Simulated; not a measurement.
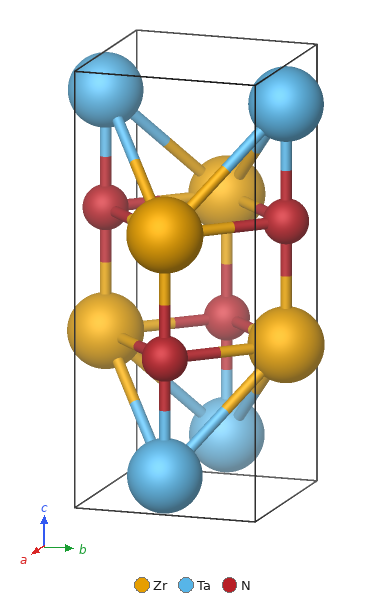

View slightly off an axis, drawn as a ball-and-stick model. One conventional unit cell is outlined, and atoms on its boundary appear in each equivalent place.

ZrTaN, space group P4/nmm (No. 129), a = 3.340 Å, b = 3.340 Å, c = 7.851 Å, α = 90.00°, β = 90.00°, γ = 90.00°. Source of the structure: a structure type filled with these elements by a generator (whether the compound takes this form wasn't checked). Earlier steps of the study, as a rule a relaxation of our own, may have changed the cell and positions, so they can lie some per cent off the listed ones. An electronic-structure calculation with the program was run on it.

This one geometry was computed with an electronic-structure code (DFT, plane waves, PAW) at three levels of theory: PBE, r2SCAN and PBEsol.

Which level gives the highest pressure at this volume, and what does that say about its equilibrium volume?

Highest: PBE (0.0 GPa), which points to the largest equilibrium volume. Lowest, with the smallest volume: PBEsol (-6.6 GPa). Levels within 0.5 GPa of each other can't be told apart.

How does the band gap change with the level of theory?

All levels give a metal.

Collect the results in a table.

| level | cutoff (eV) | k-mesh of the run's cell | gap (eV) | pressure (GPa) |
| --- | --- | --- | --- | --- |
| PBE | 420 | 12×12×6 | metal | 0.0 |
| r2SCAN | 500 | 12×12×6 | metal | -2.0 |
| PBEsol | 420 | 12×12×6 | metal | -6.6 |

Gaps are taken on the k-mesh, the band path or extra points of each run.

Wall time of the runs with 6 atoms in the input: PBEsol single point, 2.3 min; PBE single point, 2.7 min; r2SCAN single point, 4.6 min. They ran on one thread of Arm Neoverse V1. Launch command: `dft run input.yaml --threads 1 --pin off --max-ram 2560MiB --backend cpu --events-out ev --progress --plain --runs-dir out`. This isn't a like-for-like benchmark. The hosts were shared, and the program was a development build.
